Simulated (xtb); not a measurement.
# Geometry relaxation, with input and output: CHClNSi (part 1 of 3)

The run: geometry relaxation of CHClNSi, multiplicity 2. Method and program: GFN2-xTB (xtb 6.7.1 later snapshot).

The geometry comes from this level: PBE0-D4/def2-TZVP.

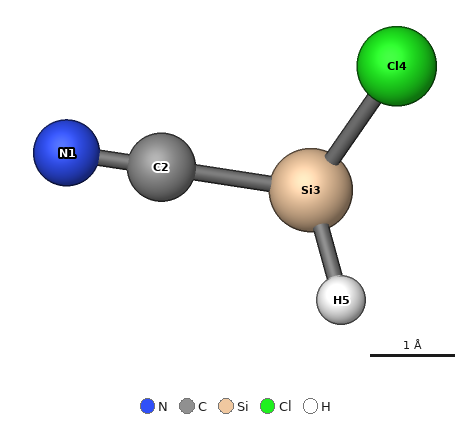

*The starting structure (ball-and-stick view, seen at a tilt; atoms are numbered from 1 in the order of the input).*

**Input file (input.xyz)**
```
5
start
N     -1.37020000     0.13050000    -1.82750000
C     -0.75610000     0.00750000    -0.85800000
Si     0.10540000    -0.31010000     0.73000000
Cl     2.04010000    -0.81070000     0.34700000
H      0.03070000     0.90900000     1.56710000
```

**File detailed.inp**
```
$chrg 0
$spin 1
$end
```

Machine: 1 thread of Arm Neoverse V1, 24 GiB of memory available, shared host.

Command:
```bash
xtb input.xyz --opt vtight --input detailed.inp --gfn 2 | tee run.log
```

**Output**
```
* xtb version 6.7.1
   ID    Z sym.   atoms
    1    7 N      1
    2    6 C      2
    3   14 Si     3
    4   17 Cl     4
    5    1 H      5

           -------------------------------------------------
          |                Calculation Setup                |
           -------------------------------------------------

          program call               : xtb input.xyz --opt vtight --input detailed.inp --gfn 2
          coordinate file            : input.xyz
          omp threads                :                     1

           -------------------------------------------------
          |                 G F N 2 - x T B                 |
           -------------------------------------------------

      * Hamiltonian:
        H0-scaling (s, p, d)           1.850000    2.230000    2.230000
        zeta-weighting                 0.500000
      * Dispersion:
        s8                             2.700000
        a1                             0.520000
        a2                             5.000000
        s9                             5.000000
      * Repulsion:
        kExp                           1.500000    1.000000
        rExp                           1.000000
      * Coulomb:
        alpha                          2.000000
        third order                    shell-resolved
        anisotropic                    true
        a3                             3.000000
        a5                             4.000000
        cn-shift                       1.200000
        cn-exp                         4.000000
        max-rad                        5.000000

          ...................................................
          :                      SETUP                      :
          :.................................................:
          :  # basis functions                  29          :
          :  # atomic orbitals                  27          :
          :  # shells                           11          :
          :  # electrons                        21          :
          :  max. iterations                   250          :
          :  Hamiltonian                  GFN2-xTB          :
          :  restarted?                      false          :
          :  GBSA solvation                  false          :
          :  PC potential                    false          :
          :  electronic temp.          300.0000000     K    :
          :  accuracy                    1.0000000          :
          :  -> integral cutoff          0.2500000E+02      :
          :  -> integral neglect         0.1000000E-07      :
          :  -> SCF convergence          0.1000000E-05 Eh   :
          :  -> wf. convergence          0.1000000E-03 e    :
          :  Broyden damping             0.4000000          :
          :  net charge                          0          :
          :  unpaired electrons                  1          :
          ...................................................

 iter      E             dE          RMSdq      gap      omega  full diag
   1    -11.8696225 -0.118696E+02  0.787E+00    2.13       0.0  T
   2    -11.8737256 -0.410315E-02  0.523E+00    1.93       1.0  T
   3    -11.8859491 -0.122235E-01  0.333E+00    1.95       1.0  T
   4    -11.9121990 -0.262499E-01  0.986E-01    1.85       1.0  T
   5    -11.9132984 -0.109941E-02  0.463E-01    1.91       1.0  T
   6    -11.9133277 -0.293377E-04  0.361E-01    1.86       1.0  T
   7    -11.9134924 -0.164715E-03  0.185E-01    1.88       1.0  T
   8    -11.9135488 -0.563491E-04  0.129E-01    1.88       1.0  T
   9    -11.9135695 -0.207200E-04  0.101E-01    1.89       1.0  T
  10    -11.9135908 -0.213416E-04  0.174E-02    1.88       2.6  T
  11    -11.9135911 -0.304589E-06  0.630E-03    1.88       7.1  T
  12    -11.9135912 -0.204355E-07  0.508E-03    1.88       8.8  T
  13    -11.9135912 -0.363751E-07  0.249E-03    1.88      18.0  T
  14    -11.9135912 -0.117965E-07  0.556E-04    1.88      80.5  T
  15    -11.9135912 -0.125237E-09  0.422E-04    1.88     105.9  T

   *** convergence criteria satisfied after 15 iterations ***

         #    Occupation            Energy/Eh            Energy/eV
      -------------------------------------------------------------
         1        2.0000           -1.0744969             -29.2385
       ...           ...                  ...                  ...
         5        2.0000           -0.4914895             -13.3741
         6        2.0000           -0.4877553             -13.2725
         7        2.0000           -0.4713411             -12.8258
         8        2.0000           -0.4573516             -12.4452
         9        2.0000           -0.4543235             -12.3628
        10        2.0000           -0.4205021             -11.4424
        11        1.0000           -0.3326349              -9.0515 (HOMO)
        12                         -0.2635125              -7.1705 (LUMO)
        13                         -0.2455522              -6.6818
        14                         -0.1881540              -5.1199
        15                         -0.1736260              -4.7246
        16                         -0.1187292              -3.2308
       ...                                ...                  ...
        27                          1.0397656              28.2935
      -------------------------------------------------------------
                  HL-Gap            0.0691224 Eh            1.8809 eV
             Fermi-level           -0.3373211 Eh           -9.1790 eV

 SCC (total)                   0 d,  0 h,  0 min,  0.004 sec
 SCC setup                      ...        0 min,  0.000 sec (  1.610%)
 Dispersion                     ...        0 min,  0.000 sec (  0.570%)
 classical contributions        ...        0 min,  0.000 sec (  0.124%)
 integral evaluation            ...        0 min,  0.001 sec ( 12.288%)
 iterations                     ...        0 min,  0.003 sec ( 64.351%)
 molecular gradient             ...        0 min,  0.001 sec ( 19.027%)
 printout                       ...        0 min,  0.000 sec (  1.662%)

         :::::::::::::::::::::::::::::::::::::::::::::::::::::
         ::                     SUMMARY                     ::
         :::::::::::::::::::::::::::::::::::::::::::::::::::::
         :: total energy             -11.785123792722 Eh    ::
         :: gradient norm              0.024452277373 Eh/a0 ::
         :: HOMO-LUMO gap              1.880916934028 eV    ::
         ::.................................................::
         :: SCC energy               -11.913590532675 Eh    ::
         :: -> isotropic ES            0.020083891504 Eh    ::
         :: -> anisotropic ES         -0.002765893428 Eh    ::
         :: -> anisotropic XC          0.015152959251 Eh    ::
         :: -> dispersion             -0.003418977602 Eh    ::
         :: repulsion energy           0.128466739953 Eh    ::
         :: add. restraining           0.000000000000 Eh    ::
         :: total charge              -0.000000000000 e     ::
         :::::::::::::::::::::::::::::::::::::::::::::::::::::

      -----------------------------------------------------------
     |                   =====================                   |
     |                        A N C O P T                        |
     |                   =====================                   |
     |               Approximate Normal Coordinate               |
     |                Rational Function Optimizer                |
      -----------------------------------------------------------

          ...................................................
          :                      SETUP                      :
          :.................................................:
          :   optimization level         verytight          :
          :   max. optcycles                   200          :
          :   ANC micro-cycles                  20          :
          :   degrees of freedom                 9          :
          :.................................................:
          :   RF solver                   davidson          :
          :   write xtbopt.log                true          :
          :   linear?                        false          :
          :   energy convergence         0.1000000E-06 Eh   :
          :   grad. convergence          0.2000000E-03 Eh/α :
          :   maximum RF displ.          1.0000000          :
          :   Hlow (freq-cutoff)         0.1000000E-01      :
          :   Hmax (freq-cutoff)         5.0000000          :
          :   S6 in model hess.         20.0000000          :
          ...................................................

generating ANC from exact Hessian ...
Using Lindh-Hessian (1995)
 Shifting diagonal of input Hessian by    9.9099414449847854E-003
 Lowest  eigenvalues of input Hessian
    0.000000    0.000000    0.000000    0.000000    0.000000    0.000000
    0.010000    0.018403    0.020186    0.031919    0.215297    0.316412
    0.475978    0.566963    2.355697
 Highest eigenvalues
    0.031919    0.215297    0.316412    0.475978    0.566963    2.355697

........................................................................
.............................. CYCLE    1 ..............................
........................................................................

 iter      E             dE          RMSdq      gap      omega  full diag
   1    -11.9135912 -0.119136E+02  0.165E-04    1.88       0.0  T
   2    -11.9135912 -0.362839E-10  0.698E-05    1.88     641.0  T
   3    -11.9135912 -0.154916E-10  0.449E-05    1.88     995.8  T
     SCC iter.                  ...        0 min,  0.001 sec
     gradient                   ...        0 min,  0.001 sec
 * total energy  :   -11.7851238 Eh     change       -0.2505374E-09 Eh
   gradient norm :     0.0244546 Eh/α   predicted     0.0000000E+00 (-100.00%)
   displ. norm   :     0.3107661 α      lambda       -0.2869139E-02
   maximum displ.:     0.2971267 α      in ANC's #2, #1, #3, ...

........................................................................
.............................. CYCLE    2 ..............................
........................................................................

 iter      E             dE          RMSdq      gap      omega  full diag
   1    -11.9165316 -0.119165E+02  0.148E+00    1.70       0.0  T
   2    -11.9166879 -0.156328E-03  0.916E-01    1.72       1.0  T
   3    -11.9166781  0.978526E-05  0.202E-01    1.67       1.0  T
   4    -11.9166998 -0.216965E-04  0.154E-01    1.70       1.0  T
   5    -11.9167341 -0.342956E-04  0.652E-02    1.69       1.0  T
   6    -11.9167307  0.346216E-05  0.532E-02    1.68       1.0  T
   7    -11.9167385 -0.782341E-05  0.261E-02    1.69       1.7  T
   8    -11.9167397 -0.122156E-05  0.144E-02    1.69       3.1  T
   9    -11.9167400 -0.244413E-06  0.695E-03    1.69       6.4  T
  10    -11.9167400 -0.650607E-07  0.302E-03    1.69      14.8  T
  11    -11.9167400 -0.143557E-07  0.174E-03    1.69      25.7  T
  12    -11.9167400 -0.643699E-08  0.448E-04    1.69      99.9  T
  13    -11.9167400 -0.232223E-09  0.215E-04    1.69     208.4  T
     SCC iter.                  ...        0 min,  0.002 sec
     gradient                   ...        0 min,  0.001 sec
 * total energy  :   -11.7863654 Eh     change       -0.1241592E-02 Eh
   gradient norm :     0.0114392 Eh/α   predicted    -0.1573112E-02 (  26.70%)
   displ. norm   :     0.1400816 α      lambda       -0.7790733E-03
   maximum displ.:     0.1165237 α      in ANC's #1, #4, #5, ...

........................................................................
.............................. CYCLE    3 ..............................
........................................................................

 iter      E             dE          RMSdq      gap      omega  full diag
   1    -11.9207877 -0.119208E+02  0.875E-01    1.64       0.0  T
   2    -11.9208229 -0.351151E-04  0.530E-01    1.65       1.0  T
   3    -11.9208088  0.140495E-04  0.116E-01    1.63       1.0  T
   4    -11.9208311 -0.223110E-04  0.763E-02    1.65       1.0  T
   5    -11.9208372 -0.610376E-05  0.398E-02    1.65       1.1  T
   6    -11.9208405 -0.330898E-05  0.206E-02    1.64       2.2  T
   7    -11.9208410 -0.498474E-06  0.142E-02    1.64       3.2  T
   8    -11.9208414 -0.382090E-06  0.966E-03    1.64       4.6  T
   9    -11.9208416 -0.199117E-06  0.206E-03    1.64      21.7  T
  10    -11.9208416 -0.415847E-08  0.109E-03    1.64      41.2  T
  11    -11.9208416 -0.744480E-09  0.368E-04    1.64     121.4  T
  12    -11.9208416 -0.130331E-09  0.155E-04    1.64     288.0  T
     SCC iter.                  ...        0 min,  0.002 sec
     gradient                   ...        0 min,  0.001 sec
 * total energy  :   -11.7865833 Eh     change       -0.2179123E-03 Eh
   gradient norm :     0.0088225 Eh/α   predicted    -0.3971812E-03 (  82.27%)
   displ. norm   :     0.1073291 α      lambda       -0.3356403E-03
   maximum displ.:     0.0846068 α      in ANC's #1, #3, #4, ...

........................................................................
.............................. CYCLE    4 ..............................
........................................................................

 iter      E             dE          RMSdq      gap      omega  full diag
   1    -11.9214576 -0.119215E+02  0.680E-01    1.65       0.0  T
   2    -11.9214767 -0.190551E-04  0.406E-01    1.66       1.0  T
   3    -11.9214597  0.170065E-04  0.906E-02    1.65       1.0  T
   4    -11.9214831 -0.234301E-04  0.493E-02    1.66       1.0  T
   5    -11.9214837 -0.620395E-06  0.288E-02    1.66       1.6  T
   6    -11.9214858 -0.208697E-05  0.832E-03    1.66       5.4  T
   7    -11.9214859 -0.322008E-07  0.388E-03    1.66      11.5  T
   8    -11.9214859 -0.119325E-07  0.205E-03    1.66      21.8  T
   9    -11.9214859 -0.513020E-08  0.105E-03    1.66      42.8  T
  10    -11.9214859 -0.174664E-08  0.492E-04    1.66      90.9  T
  11    -11.9214859 -0.364180E-09  0.220E-04    1.66     203.0  T
     SCC iter.                  ...        0 min,  0.002 sec
     gradient                   ...        0 min,  0.001 sec
 * total energy  :   -11.7866760 Eh     change       -0.9272276E-04 Eh
   gradient norm :     0.0048317 Eh/α   predicted    -0.1697516E-03 (  83.07%)
   displ. norm   :     0.0479973 α      lambda       -0.1218634E-03
   maximum displ.:     0.0314535 α      in ANC's #2, #3, #1, ...

........................................................................
.............................. CYCLE    5 ..............................
........................................................................

 iter      E             dE          RMSdq      gap      omega  full diag
   1    -11.9198136 -0.119198E+02  0.242E-01    1.63       0.0  T
   2    -11.9198156 -0.197687E-05  0.150E-01    1.63       1.0  T
   3    -11.9198125  0.303189E-05  0.378E-02    1.62       1.2  T
   4    -11.9198163 -0.372688E-05  0.218E-02    1.63       2.1  T
   5    -11.9198166 -0.331400E-06  0.136E-02    1.63       3.3  T
   6    -11.9198170 -0.397614E-06  0.677E-03    1.63       6.6  T
   7    -11.9198170 -0.611393E-07  0.362E-03    1.63      12.3  T
   8    -11.9198171 -0.307484E-07  0.163E-03    1.63      27.5  T
   9    -11.9198171 -0.529542E-08  0.725E-04    1.63      61.6  T
  10    -11.9198171 -0.560954E-09  0.440E-04    1.63     101.7  T
     SCC iter.                  ...        0 min,  0.001 sec
     gradient                   ...        0 min,  0.001 sec
 * total energy  :   -11.7867361 Eh     change       -0.6005465E-04 Eh
   gradient norm :     0.0015217 Eh/α   predicted    -0.6107301E-04 (   1.70%)
   displ. norm   :     0.0208122 α      lambda       -0.1212732E-04
   maximum displ.:     0.0113195 α      in ANC's #1, #5, #2, ...

........................................................................
.............................. CYCLE    6 ..............................
........................................................................

 iter      E             dE          RMSdq      gap      omega  full diag
   1    -11.9203303 -0.119203E+02  0.131E-01    1.62       0.0  T
   2    -11.9203319 -0.161683E-05  0.827E-02    1.62       1.0  T
   3    -11.9203287  0.318586E-05  0.313E-02    1.61       1.4  T
   4    -11.9203324 -0.363412E-05  0.142E-02    1.62       3.2  T
   5    -11.9203325 -0.139210E-06  0.955E-03    1.62       4.7  T
   6    -11.9203327 -0.182002E-06  0.424E-03    1.62      10.5  T
   7    -11.9203327 -0.142332E-07  0.136E-03    1.62      32.9  T
   8    -11.9203327 -0.294012E-08  0.875E-04    1.62      51.1  T
   9    -11.9203327 -0.158058E-08  0.358E-04    1.62     125.0  T
     SCC iter.                  ...        0 min,  0.001 sec
     gradient                   ...        0 min,  0.001 sec
 * total energy  :   -11.7867460 Eh     change       -0.9944666E-05 Eh
   gradient norm :     0.0009650 Eh/α   predicted    -0.6065924E-05 ( -39.00%)
   displ. norm   :     0.0175022 α      lambda       -0.5617359E-05
   maximum displ.:     0.0128366 α      in ANC's #2, #5, #1, ...

........................................................................
.............................. CYCLE    7 ..............................
........................................................................
```

The xtb run behind this (5 atoms in its input) took 0.07 s of wall time on one thread of Arm Neoverse V1. The machine was shared, so the time is rough.
